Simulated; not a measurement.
**C2H9NSn (SMILES CC[NH][SnH3]): density, localisation and related maps**

Input file:

```
crystal:
  periodic: [false, false, false]
  atoms:
    - {symbol: C, position_ang: [-0.369706, 2.035593, -0.154222]}
    - {symbol: C, position_ang: [-0.542201, 0.571257, 0.200728]}
    - {symbol: N, position_ang: [0.628924, -0.201672, -0.179671]}
    - {symbol: Sn, position_ang: [0.525503, -2.224585, -0.084099]}
    - {symbol: H, position_ang: [-1.261730, 2.611394, 0.105835]}
    - {symbol: H, position_ang: [-0.176432, 2.149370, -1.222817]}
    - {symbol: H, position_ang: [0.475483, 2.468823, 0.389240]}
    - {symbol: H, position_ang: [-0.792767, 0.488622, 1.271306]}
    - {symbol: H, position_ang: [-1.405141, 0.170729, -0.344286]}
    - {symbol: H, position_ang: [1.458660, 0.166110, 0.269508]}
    - {symbol: H, position_ang: [2.078082, -2.806325, -0.479670]}
    - {symbol: H, position_ang: [-0.651569, -2.685441, -1.229142]}
    - {symbol: H, position_ang: [0.053193, -2.778577, 1.471989]}
basis:
  gaussian: {orbitals: def2-TZVPP}
hamiltonian: {xc: pbe0, dispersion: d4}
output: {orbitals: {seedname: orbitals}}
```

Launched as:

```sh
dft run in.yaml --threads 4 --pin off --events-out ev --progress --plain --max-ram 10444MiB
```

Geometry: PBE0-D4/def2-TZVP; core potentials replace the inner electrons of Sn.

Level of theory: RKS PBE0-D4/def2-TZVPP.

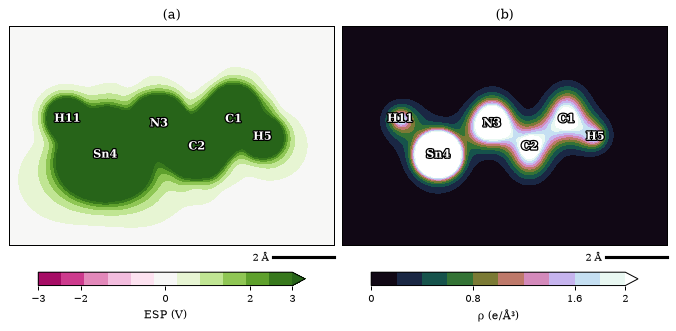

Figure 1. (a) molecular electrostatic potential; (b) electron density on the plane of atoms N3, Sn4 and H11.

Q: What does the map show?

A:
- The section cuts through C, N, Sn and H sites.
- C–N (1.45 Å): ρ is about 1.9 e/Å³ halfway.
- C–C (1.52 Å): the density is about 1.7 e/Å³ at the midpoint.
- Sn–N (2.03 Å): the density is about 0.81 e/Å³ at the midpoint.
- C–H (1.09 Å): ρ at the midpoint is about 2 e/Å³.
- Sn–H (1.70 Å): the density is about 1.2 e/Å³ at the midpoint.
- The potential has no marked negative region in this plane.

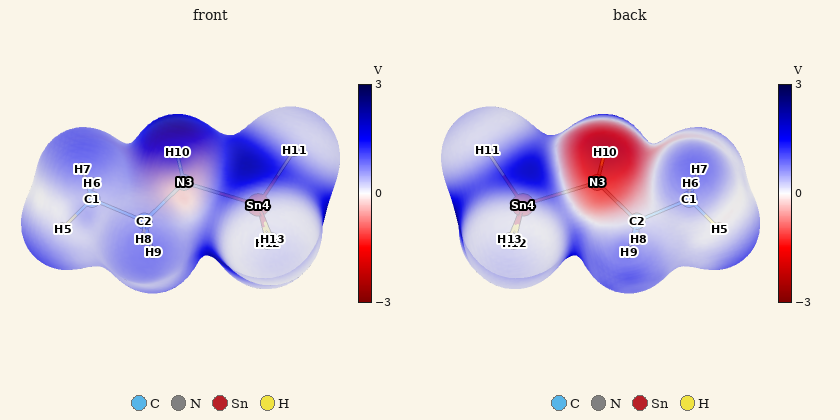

Figure 2. The molecular electrostatic potential painted on the density surface at 0.004 e/bohr³, seen from the front and from behind; the colour scale runs from red (negative) to blue (positive).

Q: Where is the surface potential most negative and most positive?

A: The most negative region (about −1.8 V) lies over N3, the most positive (about +2.2 V) over Sn4. N3 is a likely acceptor of a hydrogen bond.

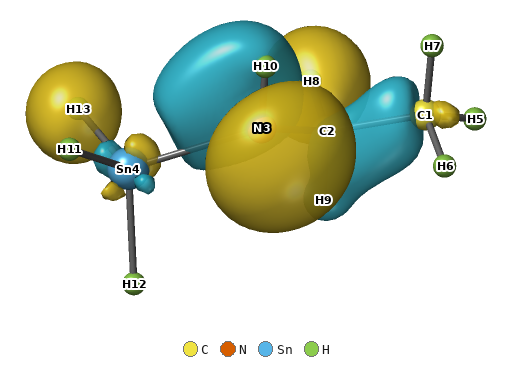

Figure 3. The HOMO at ±0.1 Å⁻³ᐟ² (yellow and cyan are the two phases), seen at an oblique angle.

Q: Where does this orbital lie, and at what energy?

A: By Hirshfeld shares it lies mainly on N3 (about 60 %), Sn4 (about 10 %), C2 (about 10 %) and H8 (about 5 %). Its energy is −6.51 eV.

A run of the PBE0-D4/def2-TZVPP single point behind this (13 atoms in its input) took 3.5 s (wall time) on 4 threads of Arm Neoverse V2. The host was shared with other jobs. The program was a development build.
